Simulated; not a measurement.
## Molecular dynamics, with input and output: AlN₂H₆Cl (part 1 of 4)

- system: AlN₂H₆Cl
- method: RKS PBE/def2-SVP

It belongs to a series of runs on one base structure; here: dynamics from the highest image of the converged band. Figures and captions count atoms from 1; the log counts them from 0 in places.

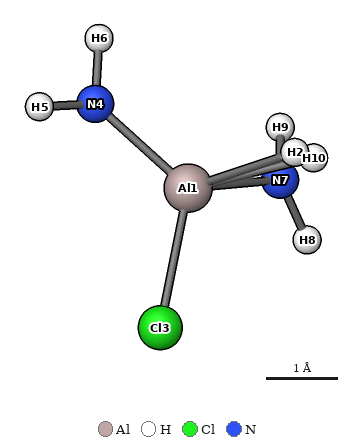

The starting structure (ball-and-stick view, seen at a tilt; atoms are numbered from 1 in the order of the input). Sticks mark near contacts.

### Input file
```yaml
crystal:
  periodic: [false, false, false]
  atoms:
    - { symbol: Al, position_ang: [-0.056296, 0.3812, -0.017174] }
    - { symbol: H, position_ang: [-0.267273, 0.049647, 1.775461] }
    - { symbol: Cl, position_ang: [1.79556, -0.533759, -0.538418] }
    - { symbol: "N", position_ang: [-1.496856, 0.085164, -1.030522] }
    - { symbol: H, position_ang: [-1.631596, -0.775217, -1.566085] }
    - { symbol: H, position_ang: [-2.388418, 0.577525, -0.944137] }
    - { symbol: "N", position_ang: [0.122568, 2.109782, 0.771029] }
    - { symbol: H, position_ang: [1.048528, 2.551509, 0.835061] }
    - { symbol: H, position_ang: [-0.591148, 2.843774, 0.680448] }
    - { symbol: H, position_ang: [-0.115367, 1.055274, 1.692137] }
basis:
  gaussian: { orbitals: def2-SVP }
hamiltonian:
  xc: pbe
md:
  timestep: 0.5
  n_steps: 200
  ensemble: nve
  temperature: 100.0
  initial_velocities: maxwell_boltzmann
  seed: 2459
```

Command:
```bash
dft run input.yaml --threads 2 --pin off --max-ram 3072MiB --backend cpu --events-out ev --progress --plain --runs-dir out
```

### Output
```
Engine: dft, x86_64-unknown-linux-gnu
Functional definition: PBE
  parameter kappa = 0.804
  parameter beta = 0.06672455060314922
  exchange = pbe_x(kappa = kappa, mu = beta*pi^2/3)
  correlation = pbe_c(beta = beta)
1080 factors; their error is unknown
mean field evaluation 1: about -22163.8024 eV, gradient 8.6e1 eV
mean field evaluation 2: about -22105.4255 eV, gradient 1.6e2 eV
mean field evaluation 4: about -22178.6319 eV, gradient 1.1e1 eV
mean field evaluation 8: about -22178.9210 eV, gradient 6.5e-2 eV
mean field evaluation 16: about -22178.8622 eV, gradient 2.2e-5 eV
mean field -22178.86220927 eV, -815.0581528180 hartree, gradient 2.2e-5 eV, S^2 0.000000; 0 other end points of the search recorded, 0 dependent functions left out
the calculation of the forces begins
reference -22178.86224934 eV, -815.0581542905 hartree; 25, 25 occupied and 69, 69 virtual orbitals, 1080 factors
md step     0: t =     0.00 fs  T =   100.0 K  F+E_penalty+E_count = -22178.86220927 eV  E_kin = 0.103408 eV  conserved = -22178.75880127 eV  (27 SCF iters)
these checks for a lower state are left out or cut short: starts, cluster_reference, orbital_swaps, neighbouring_geometries, increment
1080 factors; their error is unknown
mean field -22178.85817396 eV, -815.0580045231 hartree, gradient 9.6e-6 eV, S^2 0.000000; 0 other end points of the search recorded, 0 dependent functions left out
the calculation of the forces begins
reference -22178.85821400 eV, -815.0580059943 hartree; 25, 25 occupied and 69, 69 virtual orbitals, 1080 factors
md step     1: t =     0.50 fs  T =    96.2 K  F+E_penalty+E_count = -22178.85817396 eV  E_kin = 0.099445 eV  conserved = -22178.75872901 eV  (30 SCF iters)
[... from here on the SCF iterations and repeated set-up lines of each step are left out, up to the last step ...]
md step     2: t =     1.00 fs  T =    86.1 K  F+E_penalty+E_count = -22178.84743690 eV  E_kin = 0.088992 eV  conserved = -22178.75844537 eV  (30 SCF iters)
md step     3: t =     1.50 fs  T =    73.9 K  F+E_penalty+E_count = -22178.83453795 eV  E_kin = 0.076469 eV  conserved = -22178.75806934 eV  (30 SCF iters)
md step     4: t =     2.00 fs  T =    65.3 K  F+E_penalty+E_count = -22178.82534316 eV  E_kin = 0.067545 eV  conserved = -22178.75779829 eV  (28 SCF iters)
md step     5: t =     2.50 fs  T =    64.1 K  F+E_penalty+E_count = -22178.82404271 eV  E_kin = 0.066256 eV  conserved = -22178.75778627 eV  (29 SCF iters)
md step     6: t =     3.00 fs  T =    70.4 K  F+E_penalty+E_count = -22178.83085106 eV  E_kin = 0.072821 eV  conserved = -22178.75803012 eV  (29 SCF iters)
md step     7: t =     3.50 fs  T =    80.9 K  F+E_penalty+E_count = -22178.84204924 eV  E_kin = 0.083674 eV  conserved = -22178.75837495 eV  (29 SCF iters)
md step     8: t =     4.00 fs  T =    90.6 K  F+E_penalty+E_count = -22178.85229082 eV  E_kin = 0.093659 eV  conserved = -22178.75863208 eV  (28 SCF iters)
md step     9: t =     4.50 fs  T =    95.5 K  F+E_penalty+E_count = -22178.85747449 eV  E_kin = 0.098781 eV  conserved = -22178.75869382 eV  (29 SCF iters)
md step    10: t =     5.00 fs  T =    94.7 K  F+E_penalty+E_count = -22178.85646904 eV  E_kin = 0.097906 eV  conserved = -22178.75856337 eV  (29 SCF iters)
md step    11: t =     5.50 fs  T =    89.8 K  F+E_penalty+E_count = -22178.85115819 eV  E_kin = 0.092841 eV  conserved = -22178.75831749 eV  (29 SCF iters)
md step    12: t =     6.00 fs  T =    84.4 K  F+E_penalty+E_count = -22178.84530018 eV  E_kin = 0.087244 eV  conserved = -22178.75805612 eV  (30 SCF iters)
md step    13: t =     6.50 fs  T =    82.3 K  F+E_penalty+E_count = -22178.84296631 eV  E_kin = 0.085099 eV  conserved = -22178.75786717 eV  (30 SCF iters)
md step    14: t =     7.00 fs  T =    86.4 K  F+E_penalty+E_count = -22178.84712470 eV  E_kin = 0.089315 eV  conserved = -22178.75780980 eV  (29 SCF iters)
md step    15: t =     7.50 fs  T =    97.5 K  F+E_penalty+E_count = -22178.85867860 eV  E_kin = 0.100774 eV  conserved = -22178.75790503 eV  (30 SCF iters)
md step    16: t =     8.00 fs  T =   114.1 K  F+E_penalty+E_count = -22178.87612891 eV  E_kin = 0.117998 eV  conserved = -22178.75813078 eV  (29 SCF iters)
md step    17: t =     8.50 fs  T =   133.0 K  F+E_penalty+E_count = -22178.89594549 eV  E_kin = 0.137524 eV  conserved = -22178.75842112 eV  (30 SCF iters)
md step    18: t =     9.00 fs  T =   149.9 K  F+E_penalty+E_count = -22178.91363745 eV  E_kin = 0.154962 eV  conserved = -22178.75867593 eV  (27 SCF iters)
md step    19: t =     9.50 fs  T =   161.1 K  F+E_penalty+E_count = -22178.92534859 eV  E_kin = 0.166563 eV  conserved = -22178.75878559 eV  (30 SCF iters)
md step    20: t =    10.00 fs  T =   165.2 K  F+E_penalty+E_count = -22178.92955408 eV  E_kin = 0.170877 eV  conserved = -22178.75867678 eV  (29 SCF iters)
md step    21: t =    10.50 fs  T =   164.2 K  F+E_penalty+E_count = -22178.92812847 eV  E_kin = 0.169759 eV  conserved = -22178.75836915 eV  (29 SCF iters)
md step    22: t =    11.00 fs  T =   162.4 K  F+E_penalty+E_count = -22178.92594844 eV  E_kin = 0.167947 eV  conserved = -22178.75800131 eV  (30 SCF iters)
md step    23: t =    11.50 fs  T =   165.3 K  F+E_penalty+E_count = -22178.92872177 eV  E_kin = 0.170949 eV  conserved = -22178.75777318 eV  (29 SCF iters)
md step    24: t =    12.00 fs  T =   176.1 K  F+E_penalty+E_count = -22178.93996179 eV  E_kin = 0.182145 eV  conserved = -22178.75781680 eV  (29 SCF iters)
md step    25: t =    12.50 fs  T =   194.3 K  F+E_penalty+E_count = -22178.95901707 eV  E_kin = 0.200918 eV  conserved = -22178.75809860 eV  (30 SCF iters)
md step    26: t =    13.00 fs  T =   215.8 K  F+E_penalty+E_count = -22178.98155940 eV  E_kin = 0.223108 eV  conserved = -22178.75845119 eV  (30 SCF iters)
md step    27: t =    13.50 fs  T =   235.4 K  F+E_penalty+E_count = -22179.00209354 eV  E_kin = 0.243398 eV  conserved = -22178.75869558 eV  (29 SCF iters)
md step    28: t =    14.00 fs  T =   249.5 K  F+E_penalty+E_count = -22179.01670166 eV  E_kin = 0.257960 eV  conserved = -22178.75874187 eV  (29 SCF iters)
md step    29: t =    14.50 fs  T =   257.1 K  F+E_penalty+E_count = -22179.02450810 eV  E_kin = 0.265905 eV  conserved = -22178.75860325 eV  (29 SCF iters)
md step    30: t =    15.00 fs  T =   260.3 K  F+E_penalty+E_count = -22179.02756149 eV  E_kin = 0.269205 eV  conserved = -22178.75835657 eV  (29 SCF iters)
md step    31: t =    15.50 fs  T =   262.6 K  F+E_penalty+E_count = -22179.02967973 eV  E_kin = 0.271583 eV  conserved = -22178.75809672 eV  (29 SCF iters)
md step    32: t =    16.00 fs  T =   267.9 K  F+E_penalty+E_count = -22179.03494334 eV  E_kin = 0.277033 eV  conserved = -22178.75791013 eV  (30 SCF iters)
md step    33: t =    16.50 fs  T =   278.9 K  F+E_penalty+E_count = -22179.04630040 eV  E_kin = 0.288442 eV  conserved = -22178.75785842 eV  (30 SCF iters)
md step    34: t =    17.00 fs  T =   296.5 K  F+E_penalty+E_count = -22179.06457129 eV  E_kin = 0.306606 eV  conserved = -22178.75796572 eV  (30 SCF iters)
md step    35: t =    17.50 fs  T =   319.0 K  F+E_penalty+E_count = -22179.08807039 eV  E_kin = 0.329862 eV  conserved = -22178.75820865 eV  (30 SCF iters)
md step    36: t =    18.00 fs  T =   342.8 K  F+E_penalty+E_count = -22179.11300458 eV  E_kin = 0.354491 eV  conserved = -22178.75851343 eV  (30 SCF iters)
md step    37: t =    18.50 fs  T =   363.5 K  F+E_penalty+E_count = -22179.13467147 eV  E_kin = 0.375903 eV  conserved = -22178.75876815 eV  (30 SCF iters)
md step    38: t =    19.00 fs  T =   377.5 K  F+E_penalty+E_count = -22179.14923006 eV  E_kin = 0.390373 eV  conserved = -22178.75885704 eV  (31 SCF iters)
md step    39: t =    19.50 fs  T =   383.7 K  F+E_penalty+E_count = -22179.15548072 eV  E_kin = 0.396766 eV  conserved = -22178.75871502 eV  (31 SCF iters)
md step    40: t =    20.00 fs  T =   384.3 K  F+E_penalty+E_count = -22179.15579461 eV  E_kin = 0.397409 eV  conserved = -22178.75838520 eV  (31 SCF iters)
md step    41: t =    20.50 fs  T =   384.2 K  F+E_penalty+E_count = -22179.15536462 eV  E_kin = 0.397336 eV  conserved = -22178.75802884 eV  (30 SCF iters)
md step    42: t =    21.00 fs  T =   388.6 K  F+E_penalty+E_count = -22179.15970341 eV  E_kin = 0.401857 eV  conserved = -22178.75784638 eV  (29 SCF iters)
md step    43: t =    21.50 fs  T =   400.0 K  F+E_penalty+E_count = -22179.17161576 eV  E_kin = 0.413672 eV  conserved = -22178.75794367 eV  (31 SCF iters)
md step    44: t =    22.00 fs  T =   417.1 K  F+E_penalty+E_count = -22179.18961316 eV  E_kin = 0.431357 eV  conserved = -22178.75825617 eV  (30 SCF iters)
md step    45: t =    22.50 fs  T =   435.4 K  F+E_penalty+E_count = -22179.20886386 eV  E_kin = 0.450260 eV  conserved = -22178.75860419 eV  (30 SCF iters)
md step    46: t =    23.00 fs  T =   449.7 K  F+E_penalty+E_count = -22179.22389420 eV  E_kin = 0.465076 eV  conserved = -22178.75881844 eV  (30 SCF iters)
md step    47: t =    23.50 fs  T =   456.8 K  F+E_penalty+E_count = -22179.23121066 eV  E_kin = 0.472387 eV  conserved = -22178.75882410 eV  (30 SCF iters)
md step    48: t =    24.00 fs  T =   456.3 K  F+E_penalty+E_count = -22179.23053813 eV  E_kin = 0.471892 eV  conserved = -22178.75864593 eV  (30 SCF iters)
md step    49: t =    24.50 fs  T =   450.8 K  F+E_penalty+E_count = -22179.22451135 eV  E_kin = 0.466141 eV  conserved = -22178.75837016 eV  (30 SCF iters)
md step    50: t =    25.00 fs  T =   444.1 K  F+E_penalty+E_count = -22179.21735682 eV  E_kin = 0.459254 eV  conserved = -22178.75810287 eV  (31 SCF iters)
md step    51: t =    25.50 fs  T =   440.3 K  F+E_penalty+E_count = -22179.21322066 eV  E_kin = 0.455284 eV  conserved = -22178.75793656 eV  (31 SCF iters)
md step    52: t =    26.00 fs  T =   441.7 K  F+E_penalty+E_count = -22179.21469319 eV  E_kin = 0.456768 eV  conserved = -22178.75792528 eV  (31 SCF iters)
md step    53: t =    26.50 fs  T =   448.6 K  F+E_penalty+E_count = -22179.22194567 eV  E_kin = 0.463876 eV  conserved = -22178.75806995 eV  (30 SCF iters)
md step    54: t =    27.00 fs  T =   458.8 K  F+E_penalty+E_count = -22179.23271497 eV  E_kin = 0.474396 eV  conserved = -22178.75831934 eV  (30 SCF iters)
md step    55: t =    27.50 fs  T =   468.6 K  F+E_penalty+E_count = -22179.24312949 eV  E_kin = 0.484546 eV  conserved = -22178.75858308 eV  (31 SCF iters)
md step    56: t =    28.00 fs  T =   474.2 K  F+E_penalty+E_count = -22179.24915256 eV  E_kin = 0.490397 eV  conserved = -22178.75875512 eV  (31 SCF iters)
md step    57: t =    28.50 fs  T =   473.4 K  F+E_penalty+E_count = -22179.24824906 eV  E_kin = 0.489501 eV  conserved = -22178.75874786 eV  (28 SCF iters)
md step    58: t =    29.00 fs  T =   466.3 K  F+E_penalty+E_count = -22179.24071367 eV  E_kin = 0.482176 eV  conserved = -22178.75853760 eV  (30 SCF iters)
md step    59: t =    29.50 fs  T =   456.2 K  F+E_penalty+E_count = -22179.22995694 eV  E_kin = 0.471754 eV  conserved = -22178.75820310 eV  (31 SCF iters)
md step    60: t =    30.00 fs  T =   448.0 K  F+E_penalty+E_count = -22179.22121854 eV  E_kin = 0.463307 eV  conserved = -22178.75791179 eV  (30 SCF iters)
md step    61: t =    30.50 fs  T =   446.0 K  F+E_penalty+E_count = -22179.21899313 eV  E_kin = 0.461166 eV  conserved = -22178.75782748 eV  (29 SCF iters)
md step    62: t =    31.00 fs  T =   451.2 K  F+E_penalty+E_count = -22179.22457662 eV  E_kin = 0.466583 eV  conserved = -22178.75799327 eV  (29 SCF iters)
md step    63: t =    31.50 fs  T =   461.4 K  F+E_penalty+E_count = -22179.23542557 eV  E_kin = 0.477126 eV  conserved = -22178.75829960 eV  (29 SCF iters)
md step    64: t =    32.00 fs  T =   472.1 K  F+E_penalty+E_count = -22179.24678615 eV  E_kin = 0.488215 eV  conserved = -22178.75857095 eV  (29 SCF iters)
md step    65: t =    32.50 fs  T =   479.3 K  F+E_penalty+E_count = -22179.25434731 eV  E_kin = 0.495663 eV  conserved = -22178.75868383 eV  (29 SCF iters)
md step    66: t =    33.00 fs  T =   481.2 K  F+E_penalty+E_count = -22179.25617407 eV  E_kin = 0.497555 eV  conserved = -22178.75861947 eV  (29 SCF iters)
md step    67: t =    33.50 fs  T =   478.3 K  F+E_penalty+E_count = -22179.25308692 eV  E_kin = 0.494649 eV  conserved = -22178.75843745 eV  (31 SCF iters)
md step    68: t =    34.00 fs  T =   473.5 K  F+E_penalty+E_count = -22179.24781164 eV  E_kin = 0.489590 eV  conserved = -22178.75822136 eV  (31 SCF iters)
md step    69: t =    34.50 fs  T =   469.6 K  F+E_penalty+E_count = -22179.24368813 eV  E_kin = 0.485646 eV  conserved = -22178.75804255 eV  (31 SCF iters)
md step    70: t =    35.00 fs  T =   469.6 K  F+E_penalty+E_count = -22179.24352101 eV  E_kin = 0.485572 eV  conserved = -22178.75794892 eV  (31 SCF iters)
md step    71: t =    35.50 fs  T =   474.6 K  F+E_penalty+E_count = -22179.24878565 eV  E_kin = 0.490820 eV  conserved = -22178.75796555 eV  (31 SCF iters)
md step    72: t =    36.00 fs  T =   484.6 K  F+E_penalty+E_count = -22179.25921431 eV  E_kin = 0.501121 eV  conserved = -22178.75809345 eV  (31 SCF iters)
md step    73: t =    36.50 fs  T =   497.5 K  F+E_penalty+E_count = -22179.27279577 eV  E_kin = 0.514493 eV  conserved = -22178.75830287 eV  (30 SCF iters)
md step    74: t =    37.00 fs  T =   510.4 K  F+E_penalty+E_count = -22179.28627506 eV  E_kin = 0.527745 eV  conserved = -22178.75853021 eV  (30 SCF iters)
md step    75: t =    37.50 fs  T =   519.8 K  F+E_penalty+E_count = -22179.29618010 eV  E_kin = 0.537493 eV  conserved = -22178.75868751 eV  (30 SCF iters)
md step    76: t =    38.00 fs  T =   523.7 K  F+E_penalty+E_count = -22179.30019573 eV  E_kin = 0.541502 eV  conserved = -22178.75869353 eV  (28 SCF iters)
md step    77: t =    38.50 fs  T =   522.1 K  F+E_penalty+E_count = -22179.29838187 eV  E_kin = 0.539859 eV  conserved = -22178.75852300 eV  (30 SCF iters)
md step    78: t =    39.00 fs  T =   517.6 K  F+E_penalty+E_count = -22179.29349286 eV  E_kin = 0.535248 eV  conserved = -22178.75824535 eV  (30 SCF iters)
md step    79: t =    39.50 fs  T =   514.3 K  F+E_penalty+E_count = -22179.28986075 eV  E_kin = 0.531854 eV  conserved = -22178.75800702 eV  (30 SCF iters)
md step    80: t =    40.00 fs  T =   515.6 K  F+E_penalty+E_count = -22179.29116324 eV  E_kin = 0.533220 eV  conserved = -22178.75794367 eV  (30 SCF iters)
md step    81: t =    40.50 fs  T =   522.5 K  F+E_penalty+E_count = -22179.29838522 eV  E_kin = 0.540299 eV  conserved = -22178.75808607 eV  (30 SCF iters)
md step    82: t =    41.00 fs  T =   532.8 K  F+E_penalty+E_count = -22179.30934133 eV  E_kin = 0.550995 eV  conserved = -22178.75834603 eV  (29 SCF iters)
md step    83: t =    41.50 fs  T =   542.9 K  F+E_penalty+E_count = -22179.31997712 eV  E_kin = 0.561389 eV  conserved = -22178.75858829 eV  (30 SCF iters)
md step    84: t =    42.00 fs  T =   549.0 K  F+E_penalty+E_count = -22179.32642952 eV  E_kin = 0.567718 eV  conserved = -22178.75871148 eV  (30 SCF iters)
md step    85: t =    42.50 fs  T =   549.2 K  F+E_penalty+E_count = -22179.32663714 eV  E_kin = 0.567956 eV  conserved = -22178.75868116 eV  (30 SCF iters)
md step    86: t =    43.00 fs  T =   543.9 K  F+E_penalty+E_count = -22179.32094178 eV  E_kin = 0.562420 eV  conserved = -22178.75852191 eV  (30 SCF iters)
md step    87: t =    43.50 fs  T =   535.2 K  F+E_penalty+E_count = -22179.31174539 eV  E_kin = 0.553449 eV  conserved = -22178.75829655 eV  (30 SCF iters)
md step    88: t =    44.00 fs  T =   526.5 K  F+E_penalty+E_count = -22179.30252877 eV  E_kin = 0.544444 eV  conserved = -22178.75808508 eV  (30 SCF iters)
md step    89: t =    44.50 fs  T =   520.9 K  F+E_penalty+E_count = -22179.29658003 eV  E_kin = 0.538618 eV  conserved = -22178.75796234 eV  (30 SCF iters)
md step    90: t =    45.00 fs  T =   520.1 K  F+E_penalty+E_count = -22179.29580359 eV  E_kin = 0.537828 eV  conserved = -22178.75797550 eV  (30 SCF iters)
md step    91: t =    45.50 fs  T =   524.0 K  F+E_penalty+E_count = -22179.29997724 eV  E_kin = 0.541851 eV  conserved = -22178.75812662 eV  (30 SCF iters)
md step    92: t =    46.00 fs  T =   530.3 K  F+E_penalty+E_count = -22179.30673525 eV  E_kin = 0.548369 eV  conserved = -22178.75836613 eV  (30 SCF iters)
md step    93: t =    46.50 fs  T =   535.5 K  F+E_penalty+E_count = -22179.31237286 eV  E_kin = 0.553771 eV  conserved = -22178.75860162 eV  (30 SCF iters)
md step    94: t =    47.00 fs  T =   536.3 K  F+E_penalty+E_count = -22179.31331276 eV  E_kin = 0.554587 eV  conserved = -22178.75872554 eV  (30 SCF iters)
md step    95: t =    47.50 fs  T =   531.0 K  F+E_penalty+E_count = -22179.30777149 eV  E_kin = 0.549109 eV  conserved = -22178.75866213 eV  (28 SCF iters)
md step    96: t =    48.00 fs  T =   520.7 K  F+E_penalty+E_count = -22179.29688122 eV  E_kin = 0.538461 eV  conserved = -22178.75842023 eV  (30 SCF iters)
md step    97: t =    48.50 fs  T =   509.0 K  F+E_penalty+E_count = -22179.28448690 eV  E_kin = 0.526374 eV  conserved = -22178.75811293 eV  (30 SCF iters)
md step    98: t =    49.00 fs  T =   500.4 K  F+E_penalty+E_count = -22179.27537573 eV  E_kin = 0.517469 eV  conserved = -22178.75790667 eV  (30 SCF iters)
md step    99: t =    49.50 fs  T =   497.9 K  F+E_penalty+E_count = -22179.27275083 eV  E_kin = 0.514837 eV  conserved = -22178.75791399 eV  (29 SCF iters)
md step   100: t =    50.00 fs  T =   501.3 K  F+E_penalty+E_count = -22179.27653555 eV  E_kin = 0.518420 eV  conserved = -22178.75811597 eV  (30 SCF iters)
md step   101: t =    50.50 fs  T =   507.9 K  F+E_penalty+E_count = -22179.28363819 eV  E_kin = 0.525253 eV  conserved = -22178.75838562 eV  (30 SCF iters)
md step   102: t =    51.00 fs  T =   513.8 K  F+E_penalty+E_count = -22179.28984873 eV  E_kin = 0.531265 eV  conserved = -22178.75858339 eV  (30 SCF iters)
md step   103: t =    51.50 fs  T =   515.8 K  F+E_penalty+E_count = -22179.29198310 eV  E_kin = 0.533349 eV  conserved = -22178.75863424 eV  (30 SCF iters)
md step   104: t =    52.00 fs  T =   513.1 K  F+E_penalty+E_count = -22179.28909723 eV  E_kin = 0.530555 eV  conserved = -22178.75854218 eV  (30 SCF iters)
md step   105: t =    52.50 fs  T =   506.9 K  F+E_penalty+E_count = -22179.28249200 eV  E_kin = 0.524129 eV  conserved = -22178.75836253 eV  (30 SCF iters)
md step   106: t =    53.00 fs  T =   499.7 K  F+E_penalty+E_count = -22179.27488166 eV  E_kin = 0.516712 eV  conserved = -22178.75816927 eV  (30 SCF iters)
md step   107: t =    53.50 fs  T =   494.4 K  F+E_penalty+E_count = -22179.26923651 eV  E_kin = 0.511207 eV  conserved = -22178.75802980 eV  (29 SCF iters)
```

Run time: the PBE/def2-SVP dynamics run behind this (10 atoms in its input) took 5.3 min on 2 threads of AMD EPYC 7R43 (Zen 3), with a peak memory of 0.14 GiB. The host was shared, so the time is rough. The program was a development build.
